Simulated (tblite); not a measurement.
Run report: C$_{3}$H$_{5}$CuFO (charge +1), geometry relaxation (part 1 of 4)

C$_{3}$H$_{5}$CuFO, charge +1, computed with GFN2-xTB geometry optimisation, gas phase (tblite 0.8.0).

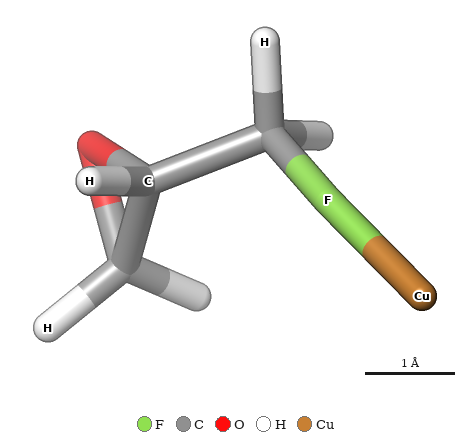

Fig. 1: The structure as given in the input (stick view, seen at a tilt). Sticks mark near contacts.

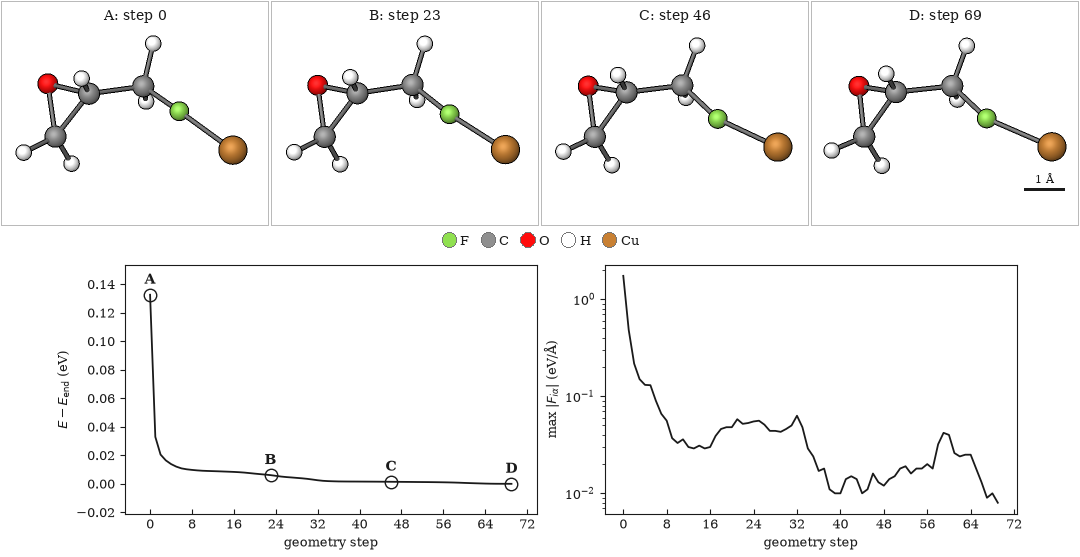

Fig. 2: Frames of the relaxation (ball-and-stick view, seen at a tilt) above the curves, on which the letters mark them (steps are counted from 0).

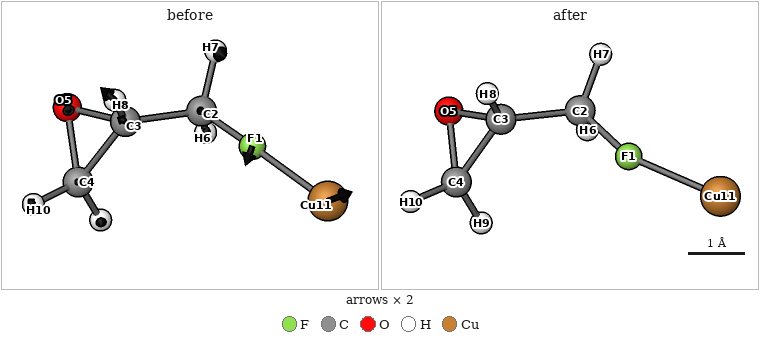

Fig. 3: Before (left) and after (right) the relaxation, at one scale (ball-and-stick view, seen at a tilt). The black arrows give the displacements, magnified 2 times. Cu11 moves most after the best rigid fit: 0.30 Å. By element the largest moves are Cu 0.30 Å, H 0.22 Å, F 0.20 Å, O 0.13 Å, C 0.10 Å. Among the contacts that change: F1–C2 1.393 → 1.451 Å, C4–H10 1.122 → 1.083 Å, C3–O5 1.425 → 1.389 Å, C2–H7 1.115 → 1.091 Å. Among the angles that change: C2–F1–Cu11 174.4° → 160.4°, F1–C2–H6 110.7° → 105.8°, C3–C2–H7 109.5° → 112.6°. Over 69 geometry steps the energy falls by 0.133 eV. Largest force component: 1.7 eV/Å at the start, 0.008 eV/Å at the end. (Atoms are counted from 1 in the order of the input.)

The input that produced these results follows, with the program's output.

**Input**
```
{"job": {"kind": "relax", "xc": "GFN2-xTB", "basis": "xTB"}, "charge": 1, "multiplicity": 1}
F      1.945400    -0.831600    -0.438400
C      1.183400     0.304600    -0.173700
C     -0.070000    -0.096900     0.532900
C     -1.321900    -0.275700    -0.251900
O     -1.099700     0.887900     0.518200
H      0.958100     0.837600    -1.092700
H      1.790800     0.962500     0.490800
H      0.045100    -0.613600     1.488600
H     -1.293000    -0.189400    -1.324900
H     -2.103600    -0.961700     0.168200
Cu     3.026900    -2.380700    -0.998100
```

The first line tells a small driver script what to run in tblite; the rest is the geometry in Å.

Launch command:
```bash
OMP_NUM_THREADS=1 python <driver script> task.json out
```

**Output**
```
step      E/eV     max force
  0    -575.83653    1.799
  1    -575.93624    0.676
  2    -575.94865    0.221
  3    -575.95272    0.161
  4    -575.95530    0.132
  5    -575.95711    0.132
  6    -575.95835    0.092
  7    -575.95899    0.075
  8    -575.95941    0.061
  9    -575.95975    0.050
 10    -575.96000    0.036
 11    -575.96015    0.037
 12    -575.96027    0.031
 13    -575.96039    0.036
 14    -575.96053    0.034
 15    -575.96067    0.038
 16    -575.96082    0.041
 17    -575.96102    0.045
 18    -575.96129    0.062
 19    -575.96165    0.072
 20    -575.96203    0.064
 21    -575.96238    0.066
 22    -575.96271    0.058
 23    -575.96308    0.060
 24    -575.96356    0.059
 25    -575.96407    0.060
 26    -575.96443    0.052
 27    -575.96471    0.047
 28    -575.96501    0.057
 29    -575.96531    0.066
 30    -575.96568    0.071
 31    -575.96616    0.066
 32    -575.96667    0.072
 33    -575.96706    0.057
 34    -575.96728    0.033
 35    -575.96740    0.025
 36    -575.96750    0.019
 37    -575.96754    0.024
 38    -575.96757    0.016
 39    -575.96758    0.013
 40    -575.96760    0.011
 41    -575.96762    0.015
 42    -575.96764    0.016
 43    -575.96766    0.014
 44    -575.96769    0.012
 45    -575.96771    0.014
 46    -575.96774    0.017
 47    -575.96777    0.016
 48    -575.96780    0.014
 49    -575.96783    0.015
 50    -575.96786    0.017
 51    -575.96790    0.020
 52    -575.96793    0.021
 53    -575.96796    0.019
 54    -575.96800    0.023
 55    -575.96805    0.024
 56    -575.96811    0.023
 57    -575.96818    0.022
 58    -575.96827    0.035
 59    -575.96839    0.044
 60    -575.96853    0.041
 61    -575.96866    0.031
 62    -575.96878    0.026
 63    -575.96889    0.028
 64    -575.96900    0.030
 65    -575.96908    0.021
 66    -575.96913    0.017
 67    -575.96915    0.014
 68    -575.96916    0.010
 69    -575.96918    0.008
```

**Trajectory as extended XYZ (Å, eV, eV/Å), 70 frames, from step=0 to step=69**
```
11
Properties=species:S:1:pos:R:3:forces:R:3 step=0 energy=-575.83653
F     1.9454   -0.8316   -0.4384    0.6560  -0.7280  -0.4100
C     1.1834    0.3046   -0.1737   -0.0650   1.4650   1.0280
C    -0.0700   -0.0969    0.5329   -1.7400   0.4520   0.0730
C    -1.3219   -0.2757   -0.2519   -0.2640  -0.3730   1.4520
O    -1.0997    0.8879    0.5182    0.7310  -1.1580  -0.5740
H     0.9581    0.8376   -1.0927    0.0920  -0.0970  -0.3010
H     1.7908    0.9625    0.4908   -0.1320  -0.3730  -0.3890
H     0.0451   -0.6136    1.4886    0.0070   0.0880  -0.2250
H    -1.2930   -0.1894   -1.3249   -0.0750   0.1690  -0.1200
H    -2.1036   -0.9617    0.1682    0.7070   0.6520  -0.4980
Cu    3.0269   -2.3807   -0.9981    0.0820  -0.0980  -0.0360
11
Properties=species:S:1:pos:R:3:forces:R:3 step=1 energy=-575.93624
F     1.9548   -0.8420   -0.4443    0.1950  -0.0620  -0.1690
C     1.1825    0.3256   -0.1591   -0.4380   0.1970   0.1950
C    -0.0949   -0.0904    0.5340    0.2310  -0.0640   0.3800
C    -1.3256   -0.2810   -0.2312   -0.3160  -0.3940  -0.4490
O    -1.0892    0.8714    0.5100   -0.1280   0.1740  -0.0410
H     0.9594    0.8363   -1.0970    0.1280  -0.0990  -0.1130
H     1.7889    0.9571    0.4852    0.1940   0.0250   0.0690
H     0.0452   -0.6123    1.4854   -0.0440   0.0920  -0.1750
H    -1.2940   -0.1870   -1.3267   -0.0850   0.0470   0.4830
H    -2.0935   -0.9524    0.1611    0.1720   0.1940  -0.1380
Cu    3.0280   -2.3821   -0.9987    0.0920  -0.1110  -0.0410
11
Properties=species:S:1:pos:R:3:forces:R:3 step=2 energy=-575.94865
F     1.9586   -0.8440   -0.4473    0.0690   0.0950  -0.1070
C     1.1762    0.3307   -0.1546   -0.2010  -0.0020   0.0560
C    -0.0943   -0.0906    0.5395   -0.1040   0.0450  -0.0280
C    -1.3306   -0.2872   -0.2353    0.2170   0.0330  -0.0270
O    -1.0899    0.8720    0.5085   -0.1600  -0.0300  -0.0980
H     0.9614    0.8347   -1.0991    0.0910  -0.0900  -0.0540
H     1.7915    0.9569    0.4856    0.1740   0.0400   0.0790
H     0.0446   -0.6109    1.4825   -0.0270  -0.0070   0.0400
H    -1.2954   -0.1861   -1.3200   -0.0760   0.0400   0.2030
H    -2.0900   -0.9486    0.1584   -0.0740  -0.0170  -0.0220
Cu    3.0295   -2.3839   -0.9993    0.0900  -0.1070  -0.0400
11
Properties=species:S:1:pos:R:3:forces:R:3 step=3 energy=-575.95272
F     1.9608   -0.8431   -0.4500    0.0100   0.1310  -0.0730
C     1.1712    0.3323   -0.1524    0.0220   0.0090   0.0290
C    -0.0963   -0.0898    0.5404   -0.0490   0.0310  -0.0110
C    -1.3283   -0.2883   -0.2364    0.0880  -0.0140   0.1010
O    -1.0925    0.8714    0.5063   -0.1500   0.0160  -0.0550
H     0.9634    0.8328   -1.1006    0.0640  -0.0740  -0.0250
H     1.7950    0.9574    0.4869    0.0860  -0.0130   0.0230
H     0.0440   -0.6106    1.4824   -0.0380  -0.0090   0.0590
H    -1.2970   -0.1851   -1.3149   -0.0520   0.0440   0.0120
H    -2.0901   -0.9477    0.1572   -0.0610  -0.0260  -0.0230
Cu    3.0314   -2.3861   -1.0001    0.0810  -0.0950  -0.0360
11
Properties=species:S:1:pos:R:3:forces:R:3 step=4 energy=-575.95530
F     1.9626   -0.8401   -0.4532   -0.0100   0.1100  -0.0470
C     1.1686    0.3341   -0.1500    0.1310   0.0120  -0.0090
C    -0.0981   -0.0888    0.5415   -0.0050   0.0570   0.0230
C    -1.3262   -0.2902   -0.2353   -0.0310  -0.0210   0.0690
O    -1.0972    0.8716    0.5040   -0.0790   0.0060   0.0010
H     0.9660    0.8300   -1.1021    0.0380  -0.0480   0.0060
H     1.7988    0.9573    0.4880    0.0270  -0.0330  -0.0040
H     0.0428   -0.6105    1.4832   -0.0470   0.0090   0.0600
H    -1.2991   -0.1836   -1.3115   -0.0310   0.0300  -0.0650
H    -2.0910   -0.9473    0.1557   -0.0590  -0.0490  -0.0060
Cu    3.0342   -2.3895   -1.0014    0.0650  -0.0730  -0.0270
11
Properties=species:S:1:pos:R:3:forces:R:3 step=5 energy=-575.95711
F     1.9639   -0.8359   -0.4566    0.0010   0.0500  -0.0310
C     1.1689    0.3356   -0.1485    0.1300   0.0050  -0.0200
C    -0.0994   -0.0868    0.5431    0.0190   0.0630   0.0320
C    -1.3255   -0.2920   -0.2339   -0.0960  -0.0160   0.0160
O    -1.1020    0.8719    0.5023   -0.0110  -0.0090   0.0440
H     0.9688    0.8271   -1.1031    0.0170  -0.0100   0.0180
H     1.8023    0.9567    0.4888    0.0040  -0.0260  -0.0100
H     0.0410   -0.6101    1.4849   -0.0500   0.0360   0.0430
H    -1.3012   -0.1819   -1.3097   -0.0160   0.0110  -0.0790
H    -2.0928   -0.9480    0.1545   -0.0440  -0.0580   0.0030
Cu    3.0376   -2.3935   -1.0029    0.0460  -0.0460  -0.0180
11
Properties=species:S:1:pos:R:3:forces:R:3 step=6 energy=-575.95835
F     1.9651   -0.8318   -0.4599    0.0230  -0.0190  -0.0210
C     1.1709    0.3366   -0.1477    0.0640  -0.0030  -0.0140
C    -0.1001   -0.0841    0.5446    0.0160   0.0330   0.0140
C    -1.3263   -0.2934   -0.2328   -0.0900   0.0020  -0.0170
O    -1.1059    0.8718    0.5019    0.0260  -0.0150   0.0600
H     0.9712    0.8247   -1.1036    0.0040   0.0260   0.0190
H     1.8053    0.9559    0.4895    0.0030  -0.0080  -0.0040
H     0.0386   -0.6090    1.4869   -0.0450   0.0610   0.0170
H    -1.3033   -0.1805   -1.3094   -0.0100  -0.0050  -0.0500
H    -2.0951   -0.9497    0.1537   -0.0200  -0.0510   0.0050
Cu    3.0411   -2.3973   -1.0044    0.0290  -0.0210  -0.0090
11
Properties=species:S:1:pos:R:3:forces:R:3 step=7 energy=-575.95899
F     1.9661   -0.8301   -0.4619    0.0330  -0.0500  -0.0160
C     1.1729    0.3370   -0.1476    0.0020  -0.0080  -0.0030
C    -0.1003   -0.0822    0.5454    0.0020  -0.0040  -0.0120
C    -1.3280   -0.2938   -0.2325   -0.0460   0.0150  -0.0170
O    -1.1076    0.8714    0.5027    0.0220  -0.0100   0.0460
H     0.9726    0.8239   -1.1035    0.0010   0.0420   0.0150
H     1.8070    0.9554    0.4898    0.0110   0.0020   0.0020
H     0.0366   -0.6073    1.4884   -0.0360   0.0660   0.0030
H    -1.3045   -0.1799   -1.3102   -0.0120  -0.0110  -0.0110
H    -2.0967   -0.9517    0.1535    0.0020  -0.0340   0.0000
Cu    3.0435   -2.3997   -1.0053    0.0200  -0.0080  -0.0050
11
Properties=species:S:1:pos:R:3:forces:R:3 step=8 energy=-575.95941
F     1.9673   -0.8299   -0.4635    0.0260  -0.0500  -0.0110
C     1.1744    0.3369   -0.1476   -0.0310  -0.0110   0.0030
C    -0.1004   -0.0811    0.5455   -0.0090  -0.0300  -0.0300
C    -1.3298   -0.2937   -0.2324   -0.0030   0.0190  -0.0050
O    -1.1082    0.8710    0.5041    0.0040  -0.0020   0.0170
H     0.9734    0.8244   -1.1031    0.0030   0.0440   0.0120
H     1.8083    0.9551    0.4901    0.0140   0.0000   0.0030
H     0.0346   -0.6050    1.4894   -0.0230   0.0560  -0.0010
H    -1.3055   -0.1797   -1.3110   -0.0160  -0.0090   0.0200
H    -2.0977   -0.9536    0.1534    0.0180  -0.0160  -0.0050
Cu    3.0453   -2.4013   -1.0060    0.0160  -0.0020  -0.0030
11
Properties=species:S:1:pos:R:3:forces:R:3 step=9 energy=-575.95975
F     1.9687   -0.8308   -0.4649    0.0070  -0.0300  -0.0040
C     1.1752    0.3367   -0.1476   -0.0360  -0.0140   0.0020
C    -0.1007   -0.0809    0.5450   -0.0120  -0.0360  -0.0330
C    -1.3314   -0.2933   -0.2324    0.0240   0.0140   0.0070
O    -1.1086    0.8707    0.5056   -0.0110   0.0040  -0.0140
H     0.9741    0.8256   -1.1025    0.0060   0.0370   0.0120
H     1.8094    0.9548    0.4902    0.0090  -0.0100   0.0000
H     0.0326   -0.6020    1.4902   -0.0100   0.0370   0.0020
H    -1.3066   -0.1797   -1.3113   -0.0190  -0.0030   0.0350
H    -2.0981   -0.9554    0.1531    0.0270   0.0000  -0.0080
Cu    3.0471   -2.4027   -1.0066    0.0140   0.0010  -0.0020
11
Properties=species:S:1:pos:R:3:forces:R:3 step=10 energy=-575.96000
F     1.9698   -0.8319   -0.4660   -0.0140  -0.0050   0.0010
C     1.1753    0.3363   -0.1476   -0.0200  -0.0140  -0.0020
C    -0.1010   -0.0813    0.5441   -0.0070  -0.0210  -0.0190
C    -1.3324   -0.2928   -0.2322    0.0280   0.0020   0.0110
O    -1.1091    0.8705    0.5064   -0.0130   0.0070  -0.0330
H     0.9747    0.8272   -1.1018    0.0080   0.0260   0.0130
H     1.8104    0.9543    0.4903   -0.0010  -0.0230  -0.0020
H     0.0308   -0.5991    1.4909    0.0000   0.0160   0.0070
H    -1.3078   -0.1798   -1.3110   -0.0190   0.0040   0.0300
H    -2.0979   -0.9568    0.1528    0.0250   0.0060  -0.0040
Cu    3.0488   -2.4037   -1.0071    0.0130   0.0020  -0.0010
11
Properties=species:S:1:pos:R:3:forces:R:3 step=11 energy=-575.96015
F     1.9703   -0.8328   -0.4668   -0.0260   0.0090   0.0020
C     1.1750    0.3359   -0.1476   -0.0010  -0.0100  -0.0050
C    -0.1014   -0.0818    0.5434    0.0000   0.0010  -0.0010
C    -1.3327   -0.2926   -0.2319    0.0160  -0.0090   0.0060
O    -1.1096    0.8705    0.5064   -0.0050   0.0070  -0.0360
H     0.9753    0.8288   -1.1011    0.0070   0.0160   0.0120
H     1.8110    0.9535    0.4903   -0.0070  -0.0300  -0.0010
H     0.0297   -0.5969    1.4914    0.0060   0.0020   0.0090
H    -1.3089   -0.1797   -1.3103   -0.0160   0.0060   0.0110
H    -2.0973   -0.9575    0.1525    0.0160   0.0030   0.0030
Cu    3.0501   -2.4043   -1.0074    0.0120   0.0040  -0.0010
11
Properties=species:S:1:pos:R:3:forces:R:3 step=12 energy=-575.96027
F     1.9702   -0.8332   -0.4673   -0.0290   0.0090  -0.0020
C     1.1747    0.3354   -0.1477    0.0100  -0.0040  -0.0060
C    -0.1016   -0.0822    0.5428    0.0050   0.0190   0.0140
C    -1.3326   -0.2927   -0.2317    0.0020  -0.0160  -0.0010
O    -1.1100    0.8707    0.5056    0.0060   0.0070  -0.0280
H     0.9758    0.8302   -1.1003    0.0040   0.0090   0.0090
H     1.8113    0.9523    0.4903   -0.0080  -0.0300   0.0030
H     0.0290   -0.5952    1.4920    0.0070  -0.0040   0.0080
H    -1.3101   -0.1796   -1.3095   -0.0110   0.0050  -0.0090
H    -2.0965   -0.9580    0.1524    0.0050  -0.0030   0.0120
Cu    3.0513   -2.4047   -1.0076    0.0100   0.0060   0.0000
11
Properties=species:S:1:pos:R:3:forces:R:3 step=13 energy=-575.96039
F     1.9695   -0.8336   -0.4679   -0.0260   0.0000  -0.0090
C     1.1746    0.3348   -0.1479    0.0130   0.0030  -0.0030
C    -0.1017   -0.0822    0.5425    0.0060   0.0290   0.0210
C    -1.3325   -0.2930   -0.2316   -0.0090  -0.0160  -0.0090
O    -1.1103    0.8710    0.5043    0.0140   0.0070  -0.0150
H     0.9765    0.8318   -1.0994    0.0010   0.0040   0.0030
H     1.8115    0.9505    0.4904   -0.0040  -0.0240   0.0120
H     0.0284   -0.5936    1.4927    0.0070  -0.0050   0.0050
H    -1.3115   -0.1793   -1.3089   -0.0050   0.0000  -0.0250
H    -2.0957   -0.9586    0.1525   -0.0060  -0.0080   0.0190
Cu    3.0527   -2.4049   -1.0079    0.0080   0.0090   0.0010
11
Properties=species:S:1:pos:R:3:forces:R:3 step=14 energy=-575.96053
F     1.9682   -0.8340   -0.4688   -0.0190  -0.0140  -0.0170
C     1.1745    0.3341   -0.1481    0.0090   0.0110   0.0030
C    -0.1018   -0.0817    0.5425    0.0040   0.0290   0.0180
C    -1.3323   -0.2936   -0.2315   -0.0140  -0.0100  -0.0140
O    -1.1104    0.8715    0.5025    0.0140   0.0060  -0.0010
H     0.9773    0.8338   -1.0983   -0.0020  -0.0020  -0.0030
H     1.8117    0.9481    0.4908    0.0070  -0.0130   0.0220
H     0.0279   -0.5918    1.4936    0.0060  -0.0030  -0.0020
H    -1.3132   -0.1790   -1.3086    0.0020  -0.0080  -0.0310
H    -2.0948   -0.9594    0.1531   -0.0120  -0.0090   0.0230
Cu    3.0545   -2.4050   -1.0082    0.0050   0.0130   0.0030
11
Properties=species:S:1:pos:R:3:forces:R:3 step=15 energy=-575.96067
F     1.9664   -0.8348   -0.4701   -0.0130  -0.0250  -0.0250
C     1.1746    0.3336   -0.1484    0.0020   0.0150   0.0090
C    -0.1019   -0.0807    0.5426   -0.0020   0.0170   0.0060
C    -1.3323   -0.2944   -0.2317   -0.0120   0.0010  -0.0120
O    -1.1103    0.8722    0.5005    0.0040   0.0040   0.0090
H     0.9780    0.8360   -1.0972   -0.0030  -0.0060  -0.0070
H     1.8121    0.9452    0.4917    0.0190  -0.0020   0.0290
H     0.0275   -0.5898    1.4946    0.0050   0.0010  -0.0090
H    -1.3150   -0.1789   -1.3089    0.0090  -0.0190  -0.0250
H    -2.0941   -0.9605    0.1541   -0.0110  -0.0030   0.0210
Cu    3.0566   -2.4048   -1.0084    0.0030   0.0160   0.0040
11
Properties=species:S:1:pos:R:3:forces:R:3 step=16 energy=-575.96082
F     1.9642   -0.8361   -0.4719   -0.0100  -0.0280  -0.0280
C     1.1748    0.3332   -0.1484   -0.0040   0.0150   0.0130
C    -0.1021   -0.0793    0.5428   -0.0070   0.0000  -0.0110
C    -1.3324   -0.2951   -0.2320   -0.0050   0.0130  -0.0060
O    -1.1103    0.8730    0.4984   -0.0110   0.0010   0.0130
H     0.9788    0.8382   -1.0961   -0.0020  -0.0090  -0.0070
H     1.8128    0.9420    0.4932    0.0280   0.0050   0.0300
H     0.0271   -0.5878    1.4955    0.0020   0.0060  -0.0140
H    -1.3168   -0.1793   -1.3096    0.0140  -0.0300  -0.0090
H    -2.0935   -0.9616    0.1556   -0.0050   0.0090   0.0140
Cu    3.0588   -2.4042   -1.0086    0.0010   0.0180   0.0040
11
Properties=species:S:1:pos:R:3:forces:R:3 step=17 energy=-575.96102
F     1.9611   -0.8382   -0.4748   -0.0130  -0.0200  -0.0270
C     1.1750    0.3331   -0.1483   -0.0050   0.0090   0.0140
C    -0.1024   -0.0776    0.5429   -0.0110  -0.0180  -0.0270
C    -1.3327   -0.2959   -0.2325    0.0020   0.0240   0.0050
O    -1.1104    0.8740    0.4961   -0.0280  -0.0030   0.0130
H     0.9798    0.8407   -1.0948    0.0010  -0.0110  -0.0020
H     1.8143    0.9381    0.4957    0.0320   0.0070   0.0230
H     0.0267   -0.5851    1.4963   -0.0020   0.0090  -0.0180
H    -1.3187   -0.1803   -1.3107    0.0180  -0.0390   0.0130
H    -2.0928   -0.9628    0.1577    0.0040   0.0230   0.0030
Cu    3.0616   -2.4031   -1.0087    0.0010   0.0190   0.0040
11
Properties=species:S:1:pos:R:3:forces:R:3 step=18 energy=-575.96129
F     1.9563   -0.8415   -0.4794   -0.0190   0.0000  -0.0200
C     1.1754    0.3332   -0.1478   -0.0020  -0.0010   0.0110
C    -0.1030   -0.0754    0.5426   -0.0110  -0.0300  -0.0370
C    -1.3332   -0.2965   -0.2331    0.0080   0.0300   0.0170
O    -1.1111    0.8754    0.4930   -0.0400  -0.0070   0.0100
H     0.9812    0.8441   -1.0930    0.0080  -0.0100   0.0080
H     1.8170    0.9326    0.4997    0.0300   0.0010   0.0050
H     0.0262   -0.5812    1.4970   -0.0080   0.0090  -0.0200
H    -1.3210   -0.1825   -1.3121    0.0220  -0.0460   0.0350
H    -2.0918   -0.9639    0.1609    0.0120   0.0360  -0.0110
Cu    3.0656   -2.4011   -1.0087    0.0010   0.0180   0.0040
```

Cost: the GFN2-xTB geometry optimisation behind this (11 atoms in its input) took 0.23 s of wall time on one thread of Arm Neoverse V2. The host was shared with other jobs.
